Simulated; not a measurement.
## Electronic structure of H2O···Cl2 (SMILES O.ClCl) in real space

Input

```
crystal:
  periodic: [false, false, false]
  atoms:
    - {symbol: O, position_ang: [0.218495, -0.167173, -1.617195]}
    - {symbol: H, position_ang: [0.533219, 0.170162, -0.774630]}
    - {symbol: H, position_ang: [-0.736687, -0.192011, -1.530718]}
    - {symbol: Cl, position_ang: [0.696355, 0.775823, 1.809352]}
    - {symbol: Cl, position_ang: [-0.711281, -0.586802, 2.113189]}
basis:
  gaussian: {orbitals: "def2-TZVPPD.json"}
hamiltonian: {xc: pbe0, dispersion: d4}
output: {orbitals: {seedname: orbitals}}
```

Command:

```sh
dft run in.yaml --threads 2 --pin off --events-out ev --progress --plain --max-ram 5222MiB
```

Geometry: PBE0-D4/def2-TZVP.

All numbers below come from an electronic-structure code, RKS PBE0-D4/def2-TZVPPD.

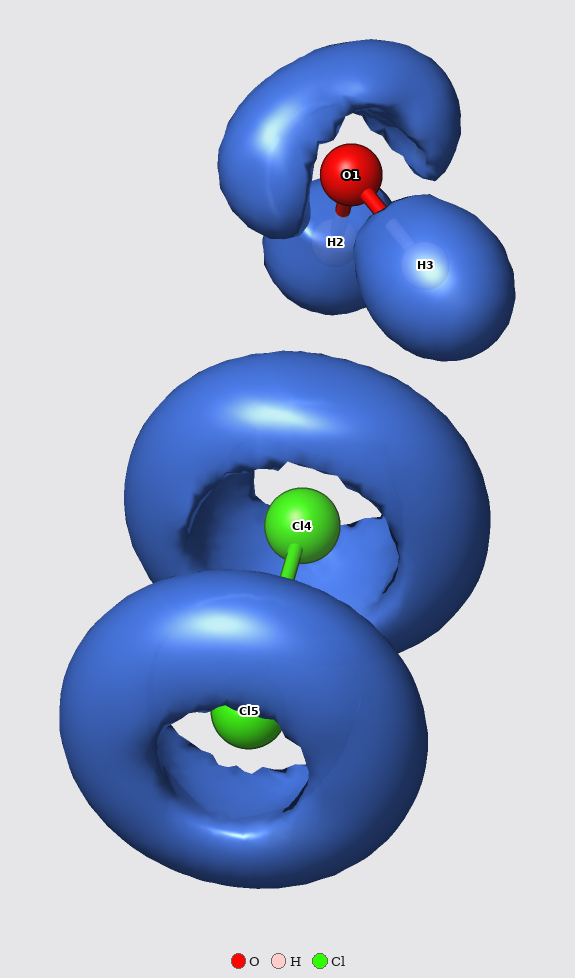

Figure 1. Isosurface of the ELF at 0.85 (blue), seen at an oblique angle. Core shells and regions of very low density are left out.

Identify the bonds, lone pairs and shells in this picture.

The ELF exceeds this value in two regions around hydrogen nuclei, one lobe on O, pointing away from the bonds (lone pairs, which may merge into one lobe) and two regions wrapped around Cl (its lone pairs, merged into a ring or cap). Profiles from the grid: Cl4···H2 (2.66 Å): the ELF dips to about 0.05 between them (a weak contact between the two molecules). Cl–Cl (1.98 Å): the ELF peaks at about 0.75 between the atoms (a shared electron pair).

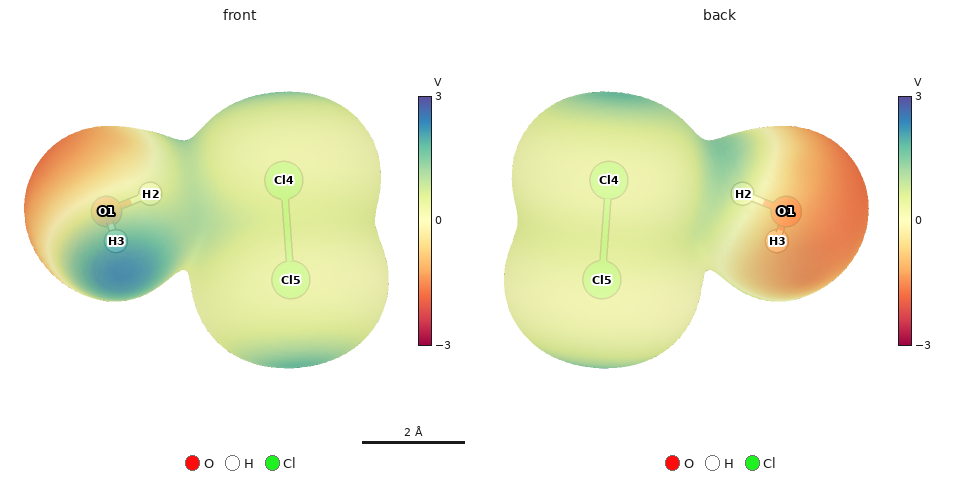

Figure 2. The electrostatic potential painted on the density surface at 0.002 e/bohr³, seen from the front and from behind; red is negative and blue positive.

Where is the surface potential most negative and most positive?

The most negative region (about −1.7 V, or −39 kcal/mol for a unit charge) lies over O1, the most positive (about +2.3 V, or +53 kcal/mol for a unit charge) over H3. Cl4 shows a σ-hole: about +1.7 V, or +39 kcal/mol for a unit charge at the tip opposite its bond, against about +0.4 V, or +9 kcal/mol for a unit charge on its flanks. Cl5 shows a σ-hole: about +1.7 V, or +39 kcal/mol for a unit charge at the tip opposite its bond, against about +0.2 V on its flanks. O1 is a likely acceptor of a hydrogen bond.

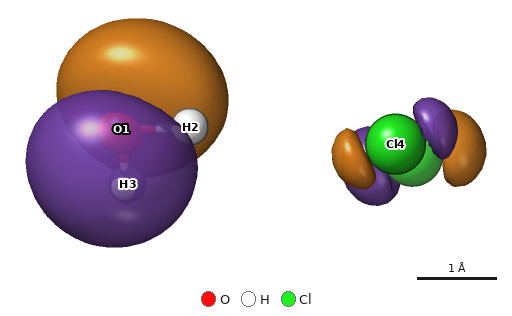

Figure 3. One frontier orbital at ±0.1 Å⁻³ᐟ² (orange and purple are the two phases), seen from one side.

Which orbital is it: HOMO or LUMO?

The HOMO, at −8.90 eV. By Hirshfeld shares it lies mainly on O1 (about 80 %), H3 (about 5 %) and H2 (about 5 %); largely a lone pair of O1.

Timing: the PBE0-D4/def2-TZVPPD run behind this (5 atoms in its input) took 1.8 s on 2 threads of AMD EPYC 7R13. The host was shared, so the time is rough. The program was a development build.
